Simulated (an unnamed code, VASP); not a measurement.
**Nb4N4O (O on NbN(001)): VASP beside the unnamed code**

Wanted: the spread between two codes on one cell, functional and k mesh. The structure shown is the end of the VASP relaxation below.

Method: plane waves, with VASP 6.6.1 beside it; single point at PBEsol, in the unnamed code.

### Step 1. The starting structure

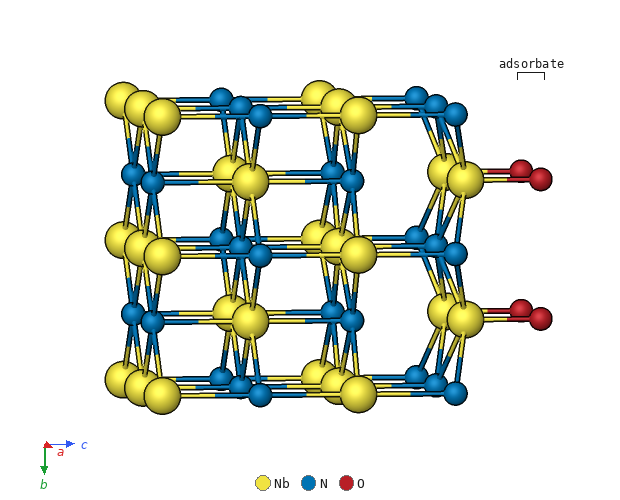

The cell as given, from the side, with the c axis across the page (niobium yellow, nitrogen blue, oxygen red). Some periodic images of atoms are drawn too.

The cell holds 36 atoms: 16 Nb, 16 N and 4 O. Cell: a = 6.208 Å, b = 6.208 Å, c = 24.285 Å, α = 90.0°, β = 90.0°, γ = 90.0°. It derives from NbN. Vacuum lies along c.

As a file:

```xyz
36
Lattice="6.2084 0.0000 0.0000 0.0000 6.2084 0.0000 0.0000 0.0000 24.2850" Properties=species:S:1:pos:R:3
Nb    0.0000    0.0000    8.0000
Nb    0.0000    3.1042    8.0000
Nb    3.1042    0.0000    8.0000
Nb    3.1042    3.1042    8.0000
Nb    1.5521    1.5521   10.1950
Nb    1.5521    4.6563   10.1950
Nb    4.6563    1.5521   10.1950
Nb    4.6563    4.6563   10.1950
Nb    0.0000    0.0000   12.3995
Nb    0.0000    3.1042   12.3995
Nb    3.1042    0.0000   12.3995
Nb    3.1042    3.1042   12.3995
Nb    1.5521    1.5521   15.0169
Nb    1.5521    4.6563   15.0169
Nb    4.6563    1.5521   15.0169
Nb    4.6563    4.6563   15.0169
N     1.5521    1.5521    8.0000
N     1.5521    4.6563    8.0000
N     4.6563    1.5521    8.0000
N     4.6563    4.6563    8.0000
N     0.0000    0.0000   10.1950
N     0.0000    3.1042   10.1950
N     3.1042    0.0000   10.1950
N     3.1042    3.1042   10.1950
N     1.5521    1.5521   12.4732
N     1.5521    4.6563   12.4732
N     4.6563    1.5521   12.4732
N     4.6563    4.6563   12.4732
N     0.0000    0.0000   14.5750
N     0.0000    3.1042   14.5750
N     3.1042    0.0000   14.5750
N     3.1042    3.1042   14.5750
O     1.5521    1.5521   16.7047
O     1.5521    4.6563   16.7047
O     4.6563    1.5521   16.7047
O     4.6563    4.6563   16.7047
```

### Step 2. VASP: relaxation, PBEsol

This run makes the geometry at which the two programs are then compared.

Lines of VASP's logs that name or quote its potential files are left out.

INCAR reads:

```
SYSTEM = Nb4N4O
PREC = Normal
ENCUT = 400
EDIFF = 1E-05
NELM = 120
ISMEAR = 1
SIGMA = 0.1
LREAL = Auto
ALGO = Fast
GGA = PS
NBANDS = 184
LASPH = .TRUE.
LORBIT = 11
LWAVE = .FALSE.
LCHARG = .FALSE.
KPAR = 4
NCORE = 2
IBRION = 2
NSW = 80
ISIF = 2
EDIFFG = -0.04
POTIM = 0.4
MAXMIX = 40
IDIPOL = 3
LDIPOL = .TRUE.
DIPOL = 0.5 0.5 0.488
ISYM = 2
```

POSCAR reads:

```
Nb4N4O
1.0
    6.2083975390      0.0000000000      0.0000000000
    0.0000000000      6.2083975390      0.0000000000
    0.0000000000      0.0000000000     24.2850000000
Nb N O
16 16 4
Selective dynamics
Direct
    0.0000000000      0.0000000000      0.3294214540  F F F
    0.0000000000      0.5000000000      0.3294214540  F F F
    0.5000000000      0.0000000000      0.3294214540  F F F
    0.5000000000      0.5000000000      0.3294214540  F F F
    0.2500000000      0.2500000000      0.4198064650  F F F
    0.2500000000      0.7500000000      0.4198064650  F F F
    0.7500000000      0.2500000000      0.4198064650  F F F
    0.7500000000      0.7500000000      0.4198064650  F F F
    0.0000000000      0.0000000000      0.5101914760  T T T
    0.0000000000      0.5000000000      0.5101914760  T T T
    0.5000000000      0.0000000000      0.5101914760  T T T
    0.5000000000      0.5000000000      0.5101914760  T T T
    0.2500000000      0.2500000000      0.6005764880  T T T
    0.2500000000      0.7500000000      0.6005764880  T T T
    0.7500000000      0.2500000000      0.6005764880  T T T
    0.7500000000      0.7500000000      0.6005764880  T T T
    0.2500000000      0.2500000000      0.3294214540  F F F
    0.2500000000      0.7500000000      0.3294214540  F F F
    0.7500000000      0.2500000000      0.3294214540  F F F
    0.7500000000      0.7500000000      0.3294214540  F F F
    0.0000000000      0.0000000000      0.4198064650  F F F
    0.0000000000      0.5000000000      0.4198064650  F F F
    0.5000000000      0.0000000000      0.4198064650  F F F
    0.5000000000      0.5000000000      0.4198064650  F F F
    0.2500000000      0.2500000000      0.5101914760  T T T
    0.2500000000      0.7500000000      0.5101914760  T T T
    0.7500000000      0.2500000000      0.5101914760  T T T
    0.7500000000      0.7500000000      0.5101914760  T T T
    0.0000000000      0.0000000000      0.6005764880  T T T
    0.0000000000      0.5000000000      0.6005764880  T T T
    0.5000000000      0.0000000000      0.6005764880  T T T
    0.5000000000      0.5000000000      0.6005764880  T T T
    0.2500000000      0.2500000000      0.6705785460  T T T
    0.2500000000      0.7500000000      0.6705785460  T T T
    0.7500000000      0.2500000000      0.6705785460  T T T
    0.7500000000      0.7500000000      0.6705785460  T T T
```

KPOINTS reads:

```
Automatic mesh
0
Gamma
4 4 1
0 0 0
```

The projector-augmented-wave data sets are Nb_sv, N and O (PBE family, release 64).

On the command line:

```bash
$ mpirun -np 8 vasp_std
```

Numbers of over 12 decimals in the logs are rounded to 6 here.

The log of the run:

```text
[banner, memory and clock lines left out]
running    8 mpi-ranks, on    1 nodes
[...]
|                                                                             |
|               ----> ADVICE to this user running VASP <----                  |
|                                                                             |
|     You enforced a specific xc type in the INCAR file but a different       |
|     [... a line on the potential file left out ...]
|     I HOPE YOU KNOW WHAT YOU ARE DOING!                                     |
|                                                                             |

 LDA part: xc-table for (Slater+PW92), standard interpolation
 POSCAR, INCAR and KPOINTS ok, starting setup
[...]
entering main loop
       N       E                     dE             d eps       ncg     rms          rms(c)
DAV:   1     0.323317028487E+04    0.32332E+04   -0.15477E+05  2632   0.132E+03
DAV:   2    -0.819985357337E+02   -0.33152E+04   -0.32420E+04  2840   0.528E+02
[...]
RMM:  32    -0.371347516432E+03   -0.19820E-03   -0.20099E-03  2337   0.318E-02    0.308E-02
RMM:  33    -0.371347682970E+03   -0.16654E-03   -0.16725E-03  2167   0.268E-02    0.334E-02
WARNING in EDDRMM: call to ZHEGV failed, returncode =   6  3    141
RMM:  34    -0.371347812248E+03   -0.12928E-03   -0.13183E-03  2015   0.232E-02    0.357E-02
[...]
WARNING in EDDRMM: call to ZHEGV failed, returncode =   6  3    109
RMM:   8    -0.375287997443E+03   -0.52233E-05   -0.33213E-05  1616   0.982E-03
  17 F= -.37528800E+03 E0= -.37528078E+03  d E =-.376677E-02
[...]
WARNING in EDDRMM: call to ZHEGV failed, returncode =   6  3    141
[... from here on, the cycles between the ionic steps are left out ...]
  18 F= -.37529559E+03 E0= -.37528883E+03  d E =-.113544E-01
  19 F= -.37529350E+03 E0= -.37528787E+03  d E =-.927041E-02
  20 F= -.37529741E+03 E0= -.37529113E+03  d E =-.131788E-01
  21 F= -.37529877E+03 E0= -.37529249E+03  d E =-.135617E-02
  22 F= -.37529898E+03 E0= -.37529270E+03  d E =-.157278E-02
  23 F= -.37529899E+03 E0= -.37529271E+03  d E =-.157580E-02
  24 F= -.37529939E+03 E0= -.37529304E+03  d E =-.409668E-03
  25 F= -.37529991E+03 E0= -.37529335E+03  d E =-.920164E-03
[...]
reached required accuracy - stopping structural energy minimisation
```

Hardware: 8 MPI ranks of Intel Xeon Platinum 8259CL at 2.50GHz (Skylake/Cascade Lake), shared host.

Parts of OUTCAR (step 2):

```text
  Total      -49.6262283    -49.6262283    -17.5715624      0.0000000      0.0000000      0.0000000
  in kB      -84.9424352    -84.9424352    -30.0762592      0.0000000      0.0000000      0.0000000
  external PRESSURE =     -66.6537099 kB  Pullay stress =       0.0000000 kB

 POSITION                                       TOTAL-FORCE (eV/Angst)
 -----------------------------------------------------------------------------------
      0.00000      0.00000      8.00000        -0.000000      0.000000      2.299336
      0.00000      3.10420      8.00000        -0.000000      0.000000      2.299336
      3.10420      0.00000      8.00000         0.000000      0.000000      2.299336
      3.10420      3.10420      8.00000        -0.000000      0.000000      2.299336
      1.55210      1.55210     10.19500        -0.000000     -0.000000      0.592222
      1.55210      4.65630     10.19500        -0.000000     -0.000000      0.592222
      4.65630      1.55210     10.19500         0.000000      0.000000      0.592222
      4.65630      4.65630     10.19500         0.000000     -0.000000      0.592222
      0.00000      0.00000     12.39953        -0.000000      0.000000      0.005857
      0.00000      3.10420     12.39953        -0.000000     -0.000000      0.005857
      3.10420      0.00000     12.39953        -0.000000      0.000000      0.005857
      3.10420      3.10420     12.39953        -0.000000     -0.000000      0.005857
      1.55210      1.55210     15.01692         0.000000     -0.000000      0.003312
      1.55210      4.65630     15.01692        -0.000000      0.000000      0.003312
[...]
-----------------------------------------------------------------------------------
    total drift:                                0.000000      0.000000     -0.114262

  FREE ENERGIE OF THE ION-ELECTRON SYSTEM (eV)
  ---------------------------------------------------
  free  energy   TOTEN  =      -375.2999054091 eV

  energy  without entropy=     -375.2802445397  energy(sigma->0) =     -375.29335179

 reached required accuracy - stopping structural energy minimisation

[... 3 further parts left out ...]
[key lines of the parts left out:]
E-fermi :   1.7852
```

(Continued in part 2 of 2.)

[Lines on the potential files, build, host, timing and source positions are cut from VASP's logs without a mark.]

[Logs are printed without paths, hosts, clocks, repeated set-up lines and the standing remarks that a program may print on its own settings, such as how far it seeks lower states.]

[Hosts, paths, dates, database ids (printed as entryN), source tags and the programs' standing remarks are cut or masked in the printed files.]
